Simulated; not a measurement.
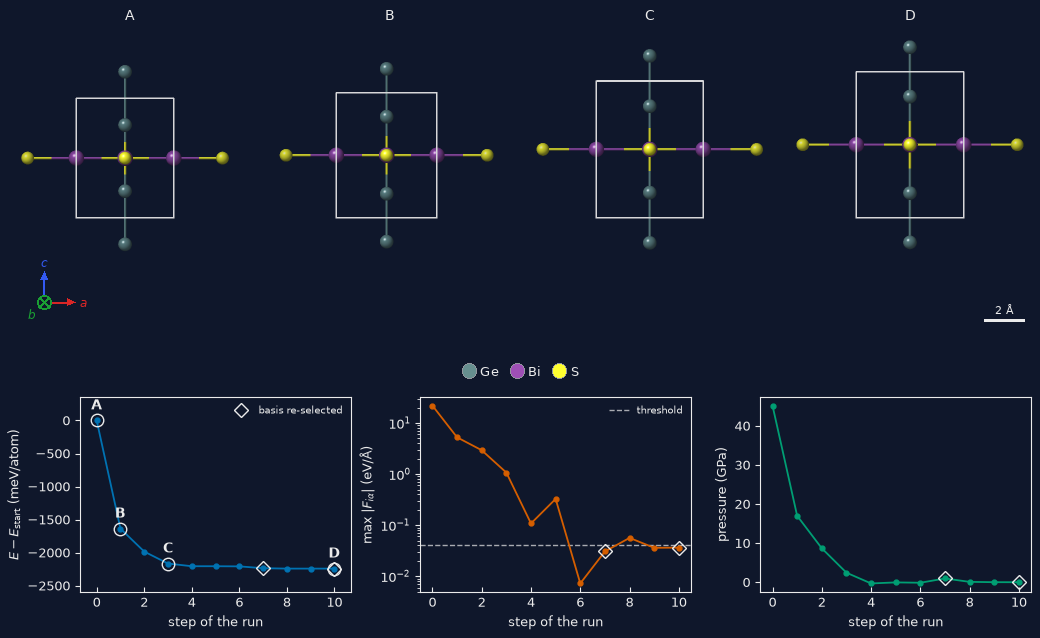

Frames of a relaxation of crystalline Ge2Bi2S (a generated structure, set up in P4/mmm) (coarse preliminary run), marked on the history of the run. The picture is a ball-and-stick view of the cell of the calculation, seen along the b axis.

All numbers below come from an electronic-structure code, DFT PBE, scalar-relativistic, plane waves, PAW.

Input file:
```yaml
crystal:
  lattice:
    - [4.96885157, 0.0, 0.0]
    - [0.0, 4.96885157, 0.0]
    - [0.0, 0.0, 6.08463237]
  atoms:
    - { symbol: Ge, position: [0.5, 0.5, 0.22300128] }
    - { symbol: Ge, position: [0.5, 0.5, 0.77699872] }
    - { symbol: Bi, position: [0.5, 0.0, 0.5] }
    - { symbol: Bi, position: [0.0, 0.5, 0.5] }
    - { symbol: S, position: [0.5, 0.5, 0.5] }
basis:
  ecutwfc: 420
kpoints:
  mp_grid: { grid: [4, 4, 4] }
hamiltonian:
  xc: pbe
scf:
  occupations: { method: gaussian, width: 0.1 }
  lower_state_search: "off"
output:
  forces: true
  stress: true
  eigenvalues: true
relax:
  adjacent_minimum: "off"
  f_tol: 0.04
  max_steps: 70
  cell: { stress_tol: 0.4 }
```

Launched with:
```bash
dft run input.yaml --threads 1 --pin off --max-ram 2560MiB --backend cpu --events-out ev --progress --plain --runs-dir out
```

Q: Describe the path.

A: The energy falls by 2242 meV per atom in 8 accepted moves (10 points after the start). The largest force component goes from 22 to 0.036 eV/Å. The pressure goes from 45.18 to 0.00 GPa. At 2 points the geometry stayed and the basis and grid were re-selected for the new cell (energy shift of 27.5 meV per atom at most each time). The largest moves relative to the cell, 0.40 Å, are those of Ge1 and Ge2. Ge1 goes along −c. Bi and S stay in place. Cell: a = b 4.969 → 5.469 Å (+10.1 %), c 6.085 → 7.438 Å (+22.2 %). Volume +48.1 %. Near-neighbour distances that change, for instance: Ge1–S5 1.685 → 2.461 Å, Bi3–S5 2.484 → 2.735 Å, Ge1–Ge2 2.714 → 2.515 Å. The space group stays P4/mmm (No. 123). Energy changes below include the shifts from bases selected anew. From step 0 to 1: Ge atoms move most (0.20 Å), volume +11.6 %, energy −1637 meV per atom. From step 1 to 3: Ge atoms move most (0.05 Å), volume +23.5 %, energy −528 meV per atom. From step 3 to 10: Ge atoms move most (0.11 Å), volume +7.5 %, energy −76.6 meV per atom.

Time and hardware: the PBE cell relaxation behind this (5 atoms in its input) took 50 s (wall time) on one thread of Intel Xeon 6975P-C (Granite Rapids), with a peak memory of 0.57 GiB. The host was shared, so the time is rough. The program was a development build.
